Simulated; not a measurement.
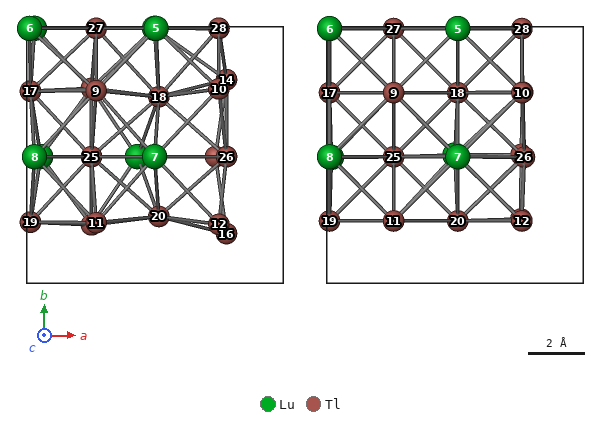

Two geometries of a defect cell of composition Lu8Tl25, drawn at one scale. One is the start of a relaxation, the other its converged end. The picture is a ball-and-stick view of the cell of the calculation (origin shifted), seen along the c axis.

Level of theory: DFT PBEsol, scalar-relativistic, plane waves, PAW. Settings: plane-wave cutoff 420 eV; k-point mesh 2 × 2 × 2; occupations gaussian; smearing width 0.05 eV; mesh shifted by (0.5, 0.5, 0.5); no spin polarisation; atoms relaxed in a fixed cell; force threshold 0.03 eV/Å; at most 40 steps.

Which one is relaxed?

The left one is the relaxed one. Atoms near the defect were shaken at random by about 0.05 Å in each direction, so part of the fall in energy undoes that. The largest move is that of a Lu atom, 0.64 Å along −a. Largest moves by element: Lu 0.64 Å, Tl 0.57 Å. The cell stays as it was. Among the contacts that change: Lu–Lu 4.473 → 3.500 Å, Lu–Tl 3.329 → 4.264 Å, Lu–Tl 3.411 → 4.265 Å, Lu–Tl 3.454 → 4.266 Å. Among the angles between lasting bonds that change: Tl–Tl–Tl 177.7° → 163.8°, Tl–Tl–Tl 173.6° → 163.7°, Lu–Tl–Tl 91.1° → 81.9°. Over 6 geometry steps the energy falls by 9.507 eV per cell of the calculation. The largest force component goes from 11 to 0.013 eV/Å.

The PBEsol relaxation behind this (33 atoms in its input) took 11 min of wall time on 8 threads of Arm Neoverse N1, with a peak memory of 4.7 GiB. Command: `dft run input.yaml --threads 8 --pin off --max-ram 14336MiB --backend cpu --events-out ev --progress --plain --runs-dir out`. The host was shared, so the time is rough. The program was a development build.
